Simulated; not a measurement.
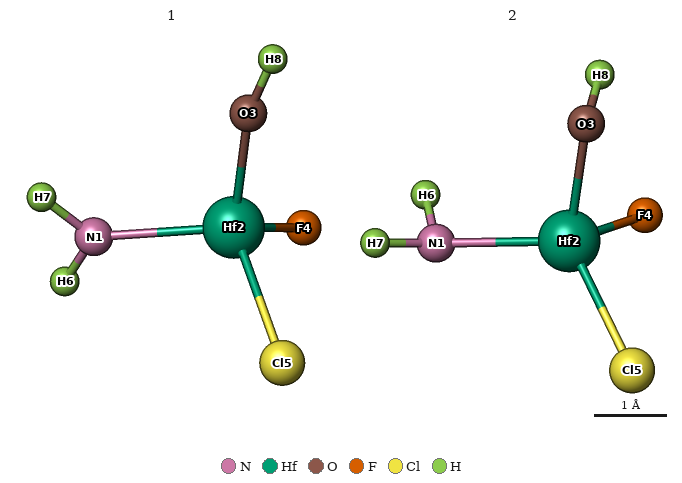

Two geometries of HfNH3OClF, drawn at one scale. One is the start of a relaxation, the other its converged end. Style: ball-and-stick. Shown at a tilt.

All numbers below come from RKS PBE0-D4/def2-TZVP. Settings: force threshold 0.005 eV/Å; at most 150 steps.

Question: Which of the two is the end point?

Answer: Structure 1 is the relaxed one. The start comes from GFN2-xTB. The energy falls by 74.4 kJ/mol in 14 accepted moves (15 points after the start). Largest force component: 2.1 eV/Å at the start, 0.0048 eV/Å at the end. The line search rejected the trial step at point 10 of the run, counted from 0. The largest move after the best rigid fit is that of H6, 1.25 Å. Largest moves by element: H 1.25 Å, F 0.45 Å, Hf 0.35 Å, O 0.18 Å, Cl 0.17 Å, N 0.10 Å. Near-neighbour distances that change, for instance: Hf2–Cl5 2.255 → 2.370 Å, Hf2–O3 1.858 → 1.906 Å, Hf2–F4 1.881 → 1.911 Å, N1–Hf2 1.995 → 2.017 Å. Bond angles that change, for instance: Hf2–O3–H8 110.9° → 165.1°, O3–Hf2–F4 96.6° → 113.7°, Hf2–N1–H6 112.4° → 125.6°. Cost: 58 s on 4 threads of Arm Neoverse V1 (shared host).
